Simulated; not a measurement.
## What other settings do to the phonons of (ZnSe)3(BeTe)1 [001] superlattice, started as zinc blende

Wanted: the effect of changed and faulty phonon settings on (ZnSe)3(BeTe)1 [001] superlattice, started as zinc blende.

Method: DFT PBEsol, scalar-relativistic, plane waves, PAW.

The structure was built from a prototype and need not be the compound's stable phase.

In doubt: the program warns that the response may not be converged on this k-mesh, which bears on the force constants and all frequencies.

## Step 1: The structure

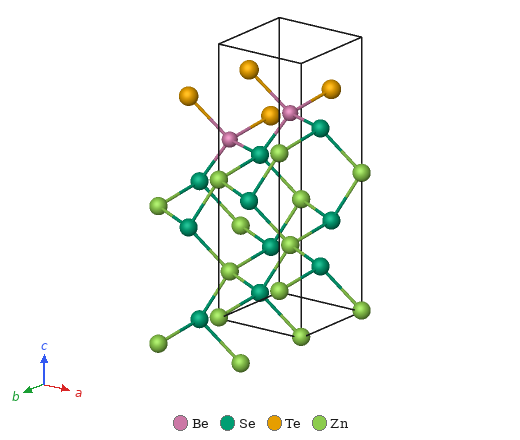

The starting structure, seen from a free direction (beryllium pink, selenium teal, tellurium orange, zinc green). 1×2×1 cells are drawn. Some periodic images of atoms are drawn too.

As a file:

```cif
data_structure
_symmetry_space_group_name_H-M 'P 1'
_symmetry_Int_Tables_number 1
_cell_length_a 3.9790
_cell_length_b 3.9640
_cell_length_c 11.2831
_cell_angle_alpha 90.000
_cell_angle_beta 90.000
_cell_angle_gamma 90.000
_cell_volume 177.96
loop_
_atom_site_label
_atom_site_type_symbol
_atom_site_fract_x
_atom_site_fract_y
_atom_site_fract_z
_atom_site_occupancy
Be1 Be 0.50000 0.50000 0.73555 1
Se2 Se 0.50000 0.00000 0.12926 1
Se3 Se 0.00000 0.50000 0.38000 1
Se4 Se 0.50000 0.00000 0.63195 1
Te5 Te 0.00000 0.50000 0.85803 1
Zn6 Zn 0.00000 0.00000 0.00438 1
Zn7 Zn 0.50000 0.50000 0.25517 1
Zn8 Zn 0.00000 0.00000 0.50565 1
```

## Step 2: Zone-centre response

The cell comes from relaxations at this level that are not shown. The zone centre is the only wavevector solved here; it holds the modes that light can see, as far as symmetry allows. The response to a homogeneous field gives the Born charges and the dielectric tensor, and its change with displacement the Raman tensors.

File input.yaml:

```yaml
crystal:
  lattice:
    - [2.8135970487, 2.8135970487, 0.0]
    - [-2.8029376483, 2.8029376483, 0.0]
    - [0.0, 0.0, 11.2831085828]
  atoms:
    - { symbol: Be, position: [0.5, 0.5, 0.7355515111] }
    - { symbol: Se, position: [0.5, 0.0, 0.1292619136] }
    - { symbol: Se, position: [1.0, 0.5, 0.3799982592] }
    - { symbol: Se, position: [0.5, 0.0, 0.6319487862] }
    - { symbol: Te, position: [1.0, 0.5, 0.8580348014] }
    - { symbol: Zn, position: [0.0, 0.0, 0.0043834009] }
    - { symbol: Zn, position: [0.5, 0.5, 0.2551674633] }
    - { symbol: Zn, position: [0.0, 0.0, 0.5056538641] }
kpoints:
  mp_grid: { grid: [8, 8, 2] }
hamiltonian:
  xc: pbesol
scf:
  occupations: { method: fixed }
output:
  eigenvalues: true
phonons:
  method: dfpt
  dielectric: true
  rigid_motions: translations
  raman: true
```

On the command line:

```sh
> dft run input.yaml --threads 8 --pin off --max-ram 14336MiB --backend cpu --events-out ev --progress --plain --runs-dir out
```

Numbers of over 12 decimals in the logs are rounded to 6 here.

Log:

```text
Engine: dft, x86_64-unknown-linux-gnu
Pseudopotentials: kind: paw
Pseudopotential: Be, paw, valence charge 2, recommended cutoff 420 eV (normal), Be.paw
Pseudopotential: Se, paw, valence charge 16, recommended cutoff 420 eV (normal), Se.paw
Pseudopotential: Te, paw, valence charge 16, recommended cutoff 420 eV (normal), Te.paw
Pseudopotential: Zn, paw, valence charge 12, recommended cutoff 420 eV (normal), Zn.paw
Functional definition: PBEsol
  exchange = pbesol_x
  correlation = pbesol_c
Crystal: 8 atoms, lattice volume = 177.965 Å³
Basis set: ecut = 420 eV, 3465 PW (Γ), exchange–correlation on 54×54×160 points (8 copies of the dense FFT grid, shifted against one another)
Bands: 62, of which v1, the nominal top of the filled ones, is band 51 counted from 1 (50 counted from 0)
Symmetry: 4 space group operations
k-points: 68 of 128 (irreducible under 1 space group operation, time reversal used)
Non-local potential: Be, projectors of the file, l = 0: 2, l = 1: 2, l = 2: 1
Non-local potential: Se, projectors of the file, l = 0: 2, l = 1: 2, l = 2: 3, l = 3: 1
Non-local potential: Te, projectors of the file, l = 0: 2, l = 1: 2, l = 2: 2, l = 3: 2
Non-local potential: Zn, projectors of the file, l = 0: 2, l = 1: 2, l = 2: 3, l = 3: 1
PAW form: soft (Blöchl's): semilocal exchange-correlation on the pseudo side does not see the compensation charge
PAW frozen core: Be, regenerated for the run's functional, and the local potential with it (the file was generated under x = pbe(κ = 0.804, μ = 0.219515), c = pbe(β = 0.066725))
PAW frozen core: Se, regenerated for the run's functional, and the local potential with it (the file was generated under x = pbe(κ = 0.804, μ = 0.219515), c = pbe(β = 0.066725))
PAW frozen core: Te, regenerated for the run's functional, and the local potential with it (the file was generated under x = pbe(κ = 0.804, μ = 0.219515), c = pbe(β = 0.066725))
PAW frozen core: Zn, regenerated for the run's functional, and the local potential with it (the file was generated under x = pbe(κ = 0.804, μ = 0.219515), c = pbe(β = 0.066725))
PAW one-centre angular grid: Be, 110 points (default); XC on 64 Gauss nodes
PAW one-centre angular grid: Se, 590 points (default); XC on 64 Gauss nodes
PAW one-centre angular grid: Te, 590 points (default); XC on 64 Gauss nodes
PAW one-centre angular grid: Zn, 590 points (default); XC on 64 Gauss nodes
Initial density: superposition of atomic densities (neutral atoms: chi_scale 0, normalization atom), corrected by the library's trained network
Initial wavefunctions: pseudopotential atomic-orbital guess
Functional: x = pbesol(κ = 0.804, μ = 0.123457), c = pbesol(β = 0.046)
SCF iter   1: F=—  HF=-33111.915502 eV  |F-HF|=—  |Δ(HF+E_count)|=         —  Δρ=3.48e-3  dr2=2.37e-2  ethr=1.77e-3  ⟨swp⟩=5.6  Hψ=14752  notcnv=0  defer=573
preconditioner: auto → Resta (q_TF=auto, 2.487 Å⁻¹)  ε∞=5.2  [insulator: Δε(μ)=1.318 eV  Ē_g=10.711 eV  n_scr=48 (ndim 8)  ℏωp=21.9 eV  f_vac=0.075  ε∞_Penn≈5.2]
SCF iter   2: F=—  HF=-33111.908332 eV  |F-HF|=—  |Δ(HF+E_count)|=   7.17e-3  Δρ=1.23e-3  dr2=4.76e-3  ethr=2.32e-5  ⟨swp⟩=2.2  Hψ=6906  notcnv=0  defer=612
SCF iter   3: F=—  HF=-33111.907533 eV  |F-HF|=—  |Δ(HF+E_count)|=   7.99e-4  Δρ=9.67e-4  dr2=1.56e-3  ethr=4.67e-6  ⟨swp⟩=2.0  Hψ=5961  notcnv=0  defer=612
SCF iter   4: F=—  HF=-33111.907236 eV  |F-HF|=—  |Δ(HF+E_count)|=   2.97e-4  Δρ=3.00e-4  dr2=2.06e-4  ethr=1.53e-6  ⟨swp⟩=2.0  Hψ=5829  notcnv=0  defer=612
SCF iter   5: F=—  HF=-33111.907303 eV  |F-HF|=—  |Δ(HF+E_count)|=   6.64e-5  Δρ=1.16e-4  dr2=3.19e-5  ethr=2.02e-7  ⟨swp⟩=2.2  Hψ=5952  notcnv=0  defer=538
SCF iter   6: F=—  HF=-33111.907331 eV  |F-HF|=—  |Δ(HF+E_count)|=   2.86e-5  Δρ=4.36e-5  dr2=2.79e-6  ethr=3.13e-8  ⟨swp⟩=2.0  Hψ=5845  notcnv=0  defer=433
SCF iter   7: F=—  HF=-33111.907332 eV  |F-HF|=—  |Δ(HF+E_count)|=   6.00e-7  Δρ=3.32e-5  dr2=1.21e-6  ethr=2.73e-9  ⟨swp⟩=2.0  Hψ=7333  notcnv=0  defer=391
SCF iter   8: F=—  HF=-33111.907332 eV  |F-HF|=—  |Δ(HF+E_count)|=   3.82e-7  Δρ=9.69e-6  dr2=1.23e-7  ethr=1.19e-9  ⟨swp⟩=2.0  Hψ=5695  notcnv=0  defer=392
SCF iter   9: F=—  HF=-33111.907332 eV  |F-HF|=—  |Δ(HF+E_count)|=   1.51e-7  Δρ=2.88e-6  dr2=1.57e-8  ethr=1.21e-10  ⟨swp⟩=2.0  Hψ=7330  notcnv=0  defer=392
SCF iter  10: F=—  HF=-33111.907332 eV  |F-HF|=—  |Δ(HF+E_count)|=   1.60e-8  Δρ=8.73e-7  dr2=1.99e-9  ethr=1.54e-11  ⟨swp⟩=2.0  Hψ=7328  notcnv=0  defer=392
[...]
SCF 1 converged in 13 iterations: F = -33111.907332 eV  dr2 = 2.96e-11
  greatest PAW one-centre occupation: 1.000 electrons in one spin orbital (limit 2), on the Se atom at site 1 (counted from 0), in its partial waves of l = 2
DFPT response loops at Γ: preconditioner auto → Resta (q_TF=auto, 2.487 Å⁻¹)  ε∞=6.8 (no band partly filled); β = 1.00, the filter's whole step (`scf.mixing.beta` (0.50) is not read by the response loops at its default; to damp them type it under 1.00, their step now; it binds the ground state too); Broyden in place of MSR1
── the response to a field inside a basis, on 14×14×6 k-points: an SCF that follows is theirs, and a resumed run solves both again ──
Bands: 52, of which v1, the nominal top of the filled ones, is band 51 counted from 1 (50 counted from 0)
k-points: 147
Initial density: handed on by an earlier stage of this run
Initial wavefunctions: pseudopotential atomic-orbital guess (no wavefunctions were taken with the density)
Eigensolver: Dense (147 Hₖ)
SCF iter   1: F=—  HF=-33111.659580 eV  |F-HF|=—  |Δ(HF+E_count)|=         —  Δρ=5.18e-4  dr2=1.83e-4  ethr=1.00e-1
preconditioner: auto → Resta (q_TF=auto, 2.487 Å⁻¹)  ε∞=7.2  [insulator: Δε(μ)=1.399 eV  Ē_g=8.770 eV  n_scr=48 (ndim 8)  ℏωp=21.9 eV  f_vac=0.067  ε∞_Penn≈7.2]
SCF iter   2: F=—  HF=-33111.659584 eV  |F-HF|=—  |Δ(HF+E_count)|=   3.46e-6  Δρ=2.45e-4  dr2=4.94e-5  ethr=1.79e-7
SCF iter   3: F=—  HF=-33111.659597 eV  |F-HF|=—  |Δ(HF+E_count)|=   1.36e-5  Δρ=1.38e-4  dr2=1.76e-5  ethr=4.84e-8
SCF iter   4: F=—  HF=-33111.659606 eV  |F-HF|=—  |Δ(HF+E_count)|=   9.17e-6  Δρ=2.84e-5  dr2=2.20e-6  ethr=1.72e-8
SCF iter   5: F=—  HF=-33111.659607 eV  |F-HF|=—  |Δ(HF+E_count)|=   8.59e-7  Δρ=1.27e-5  dr2=4.25e-7  ethr=2.16e-9
SCF iter   6: F=—  HF=-33111.659607 eV  |F-HF|=—  |Δ(HF+E_count)|=   2.77e-7  Δρ=1.07e-5  dr2=1.46e-7  ethr=4.17e-10
SCF iter   7: F=—  HF=-33111.659607 eV  |F-HF|=—  |Δ(HF+E_count)|=   1.20e-8  Δρ=2.91e-6  dr2=9.62e-9  ethr=1.43e-10
SCF iter   8: F=—  HF=-33111.659607 eV  |F-HF|=—  |Δ(HF+E_count)|=   7.44e-9  Δρ=1.07e-6  dr2=1.49e-9  ethr=9.43e-12
[...]
--- Phonons (Γ-DFPT): 16 representative perturbations + reference, on 68 of 128 k-points (Σ response iterations 71) ---
  k mesh reduced under 1 symmetry operation, with k and −k counted as one. Each operation leaves every solved perturbation unchanged. A smaller set is not considered because the run solves the response to a homogeneous field
  ASR residual: 1.235e-4 → 0.000e0 eV/Å²; symmetrization residual: 6.570e-6 eV/Å²
  ASR residual per site (eV/Å²): 5.61e-5 3.87e-6 2.29e-5 4.80e-6 1.44e-5 1.01e-4 8.27e-5 1.23e-4
  Γ frequencies (cm⁻¹): 0.00 0.00 0.00 56.19 57.86 62.11 62.33 78.88 89.33 108.50 121.32 183.85 190.63 206.13 208.16 209.18 209.34 212.06 212.70 222.28 235.42 371.09 453.85 494.79
  ε∞ (high-frequency dielectric tensor):
        7.492191    -0.063301     0.000000
       -0.063301     7.492191    -0.000000
        0.000000    -0.000000     7.517715
  ε⁰ (static dielectric tensor: ions relaxed, cell fixed):
       10.171413    -0.262251     0.000000
       -0.262251    10.171413     0.000000
        0.000000     0.000000     9.957179
  ε⁰ − ε∞ (ionic part):
        2.679222    -0.198950     0.000000
       -0.198950     2.679222     0.000000
        0.000000     0.000000     2.439464
  softest optical mode at Γ: 56.19 cm⁻¹; the repairs (sum rule, projections) moved no ω² at Γ by more than (2.57 cm⁻¹)²
  Born effective charges Z* (e; rows j = field, columns β = displacement):
    site 0:
         1.67855   -0.12466    0.00000
        -0.12466    1.67855   -0.00000
         0.00000   -0.00000    1.34139
    site 1:
        -2.02643    0.01819   -0.00000
         0.01819   -2.02643    0.00000
         0.00000    0.00000   -2.00792
    site 2:
        -1.99713   -0.01616   -0.00000
        -0.01616   -1.99713    0.00000
         0.00000   -0.00000   -2.08869
    site 3:
        -2.06133    0.13143    0.00000
         0.13143   -2.06133    0.00000
         0.00000    0.00000   -1.76101
    site 4:
        -1.46844   -0.05981    0.00000
        -0.05981   -1.46844    0.00000
        -0.00000    0.00000   -1.67246
    site 5:
         1.86549    0.07328    0.00000
         0.07328    1.86549   -0.00000
        -0.00000   -0.00000    1.98922
    site 6:
         2.01291   -0.00648   -0.00000
        -0.00648    2.01291   -0.00000
        -0.00000   -0.00000    2.05799
    site 7:
         1.99638   -0.01580    0.00000
        -0.01580    1.99638   -0.00000
         0.00000   -0.00000    2.14148
  Z* charge neutrality: 2.291e-2 e pre-enforcement
  solved inside a basis spanned on kpoints, on 14×14×6 k-points transformed towards the longest dipole, which do not settle them: ε∞ is read to err by 9.6e-2, Z* by 7.2e-2 e (field_mesh: kpoints solves on kpoints); Z* is corrected for what the basis lacks
  Raman tensors (in the event stream and the table raman_tensors.tsv): an entry may err by 1.3e0 Å², one of the second-order susceptibility by 5.0e0 pm/V (basis, points and sum rule); their sum over the sites missed zero by 9.823e-3 Å² ahead of its enforcement
  optical modes at Γ without the LO–TO term, one row a degenerate level:
      ω (cm⁻¹)  modes    IR ((D/Å)²/amu)  static Raman (Å⁴/amu)  depolarisation
         56.19      1             0.0083                 2.1875           0.750
         57.86      1             0.0013                 0.0625           0.750
         62.11      1             0.0032                 0.5913           0.750
         62.33      1             0.0077                 0.5605           0.750
         78.88      1             0.0753                11.8159           0.750
         89.33      1             0.1689                27.2616           0.750
        108.50      1             0.0185                16.3494           0.023
        121.32      1             0.0549                 0.5626           0.268
        183.85      1             0.0118                47.8795           0.026
        190.63      1             0.4682                17.6856           0.750
        206.13      1             3.7392                 9.8241           0.239
        208.16      1             1.2543                13.6407           0.750
        209.18      1             4.8027                 0.0000               —
        209.34      1             5.6694                 0.0849           0.750
        212.06      1             0.7915                 0.0584           0.750
        212.70      1             0.0263                 4.4476           0.750
        222.28      1             4.4867                 4.7460           0.433
        235.42      1             0.0015               103.2976           0.025
        371.09      1            10.2089               146.7008           0.750
        453.85      1             7.1553               154.3530           0.750
        494.79      1             4.6667               252.0388           0.114
  optical modes at Γ + LO–TO along q̂ = [1.0000, 0.0000, 0.0000]:
      ω (cm⁻¹)  modes    IR ((D/Å)²/amu)  static Raman (Å⁴/amu)  depolarisation
         56.23      1             0.0061                 2.0802           0.750
         57.87      1             0.0010                 0.0812           0.750
         62.13      1             0.0027                 0.5268           0.750
         62.37      1             0.0055                 0.5125           0.750
         79.15      1             0.0606                10.6120           0.750
         89.89      1             0.1248                26.8591           0.750
        108.50      1             0.0185                16.3494           0.023
        121.32      1             0.0549                 0.5626           0.268
        183.85      1             0.0118                47.8795           0.026
        191.02      1             0.2922                17.7830           0.750
        206.13      1             3.7392                 9.8241           0.239
        208.28      1             0.5856                13.0760           0.750
        209.26      1             5.0879                 0.0902           0.750
        211.85      1             0.5305                 0.1223           0.750
        212.69      1             0.0178                 4.2183           0.750
        222.28      1             4.4867                 4.7460           0.433
        230.01      1             5.0986                17.8342           0.750
        235.42      1             0.0015               103.2976           0.025
        382.02      1            11.0084               188.2540           0.750
        461.39      1             7.8196               270.4403           0.750
[...]
optical modes at Γ + LO–TO along q̂ = [0.0000, 1.0000, 0.0000]:
      ω (cm⁻¹)  modes    IR ((D/Å)²/amu)  static Raman (Å⁴/amu)  depolarisation
[...]
optical modes at Γ + LO–TO along q̂ = [0.0000, 0.0000, 1.0000]:
      ω (cm⁻¹)  modes    IR ((D/Å)²/amu)  static Raman (Å⁴/amu)  depolarisation
[...]
183.87      1             0.0025                46.6883           0.027
        190.63      1             0.4682                17.6856           0.750
        208.16      1             1.2543                13.6407           0.750
        209.18      1             4.8027                 0.0000               —
        209.34      1             5.6694                 0.0849           0.750
        211.65      1             0.4308                 5.2564           0.529
        212.06      1             0.7915                 0.0584           0.750
        212.70      1             0.0263                 4.4476           0.750
        235.41      1             0.0039               101.6621           0.022
        244.45      1             7.1931                45.7898           0.738
        371.09      1            10.2089               146.7008           0.750
        453.85      1             7.1553               154.3530           0.750
        502.76      1             5.3140               393.1361           0.175
[key lines of the parts left out:]
SCF converged after 13 iterations
Free energy (F): -33111.907332 eV
Fermi energy:    7.341313 eV
```

The job ended after 26 min (8 threads of Intel Xeon Platinum 8488C (Sapphire Rapids), shared host; peak memory 6.1 GiB; 2.8 h of CPU time).

Numbers from this step:

```yaml
gap_on_the_k_mesh: 1.313 eV
volume_per_atom: 22.25 Å³
sum_rule_residual_before_enforcement: 1.23e-4 eV/Å²
miss_of_the_charge_sum_rule: 0.02291 e
estimated_error_of_the_dielectric_tensor: 0.09637
estimated_error_of_the_born_charges: 0.07166 e
point_group: mm2
highest_optical_mode_at_the_zone_centre_no_lo_to_term: 494.8 cm⁻¹
lowest_optical_zone_centre_mode: 56.19 cm⁻¹
mean_high_frequency_dielectric_constant: 7.501
largest_born_charge_third_of_the_trace: 2.045 e
mean_static_dielectric_constant: 10.1
top_of_the_zone_centre_spectrum_with_the_field: 502.8 cm⁻¹
```

Without the LO-TO term. Patterns of degenerate modes are one choice out of their space. Modes at Γ, with each element's share of the kinetic energy:

| mode | frequency (cm⁻¹) | symmetry | Be % | Se % | Te % | Zn % |
| --- | --- | --- | --- | --- | --- | --- |
| 1 | 0.0 | acoustic | 2 | 42 | 22 | 34 |
| 2 | 0.0 | acoustic | 2 | 42 | 22 | 34 |
| 3 | 0.0 | acoustic | 2 | 42 | 22 | 34 |
| 4 | 56.2 | B1 | 0 | 20 | 35 | 46 |
| 5 | 57.9 | B2 | 1 | 39 | 15 | 44 |
| 6 | 62.1 | B2 | 0 | 40 | 7 | 53 |
| 7 | 62.3 | B1 | 0 | 45 | 0 | 54 |
| 8 | 78.9 | B2 | 2 | 16 | 49 | 33 |
| 9 | 89.3 | B1 | 8 | 75 | 2 | 14 |
| 10 | 108.5 | A1 | 0 | 26 | 39 | 35 |
| 11 | 121.3 | A1 | 1 | 59 | 8 | 31 |
| 12 | 183.8 | A1 | 0 | 73 | 21 | 6 |
| 13 | 190.6 | B1 | 0 | 2 | 40 | 58 |
| 14 | 206.1 | A1 | 0 | 19 | 3 | 78 |
| 15 | 208.2 | B2 | 0 | 55 | 1 | 44 |
| 16 | 209.2 | B1 | 0 | 50 | 0 | 50 |
| 17 | 209.3 | B2 | 0 | 50 | 0 | 50 |
| 18 | 212.1 | B1 | 0 | 56 | 0 | 44 |
| 19 | 212.7 | B2 | 0 | 59 | 0 | 41 |
| 20 | 222.3 | A1 | 0 | 42 | 0 | 58 |
| 21 | 235.4 | A1 | 0 | 38 | 5 | 57 |
| 22 | 371.1 | B1 | 90 | 10 | 0 | 0 |
| 23 | 453.9 | B2 | 94 | 0 | 5 | 0 |
| 24 | 494.8 | A1 | 96 | 2 | 1 | 0 |

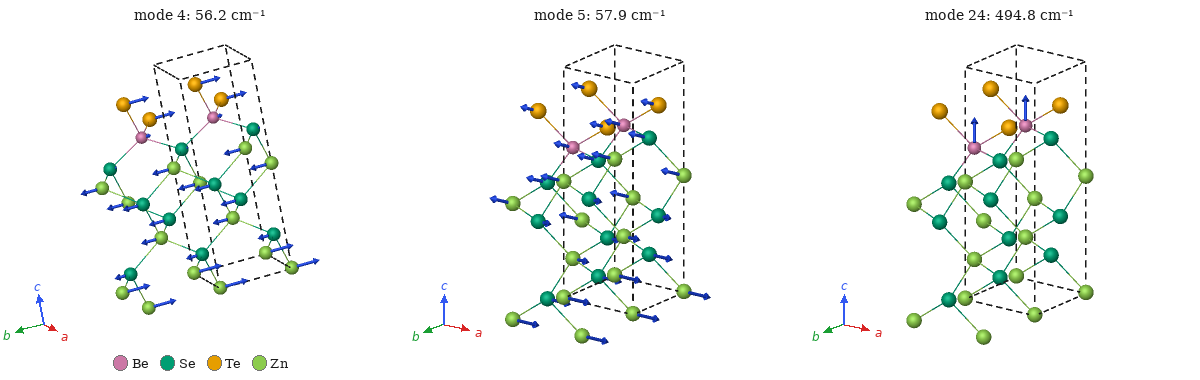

Displacement patterns of modes 4, 5 and 24 at Γ; arrows are exaggerated. 1×2×1 cells are drawn. Some periodic images of atoms are drawn too.

Before it was imposed, the acoustic sum rule was missed by 1.2e-4 eV/Å² and the charge sum rule by 0.023 e. Small misses are needed for a sound result but don't prove that mesh and cutoff are converged. The lowest optical mode is real, 56.2 cm⁻¹.

The log warns of the k mesh: “the force constants stand on the 8×8×2 k-mesh, whose period is 9.07 times the interband length at k = (0.0000, 0.0000, 0.0000), direct gap 1.313 eV, under 14: take them and everything formed from them as unconverged”.

## Step 3: Test: Raman on, field off

The change under test: Raman on, field off. Against the base run the input also has a cap on SCF iterations.

Changes to input.yaml since step 2:

```diff
@@ -20,2 +20,3 @@
   occupations: { method: fixed }
+  max_iter: 100
 output:
@@ -24,4 +25,3 @@
   method: dfpt
-  dielectric: true
-  rigid_motions: translations
+  dielectric: false
   raman: true
```

Log:

```text
Error: invalid value for `phonons.raman`: set without dielectric: true under method: dfpt — Raman tensors are formed of the response to a field; remove raman, or set dielectric: true
```

Run time: 0.03 s. Hardware: 8 threads; peak memory 0.043 GiB.

The program refused the input before any cycle.

The program's message: “Error: invalid value for `phonons.raman`: set without dielectric: true under method: dfpt — Raman tensors are formed of the response to a field; remove raman, or set dielectric: true”

The fault put into the input: Raman tensors without the field response.

(Part 1 of 2 ends here.)

[Logs are printed without paths, hosts, clocks, repeated set-up lines and the standing remarks that a program may print on its own settings, such as how far it seeks lower states.]

[Hosts, paths, dates, database ids (printed as entryN), source tags and the programs' standing remarks are cut or masked in the printed files.]
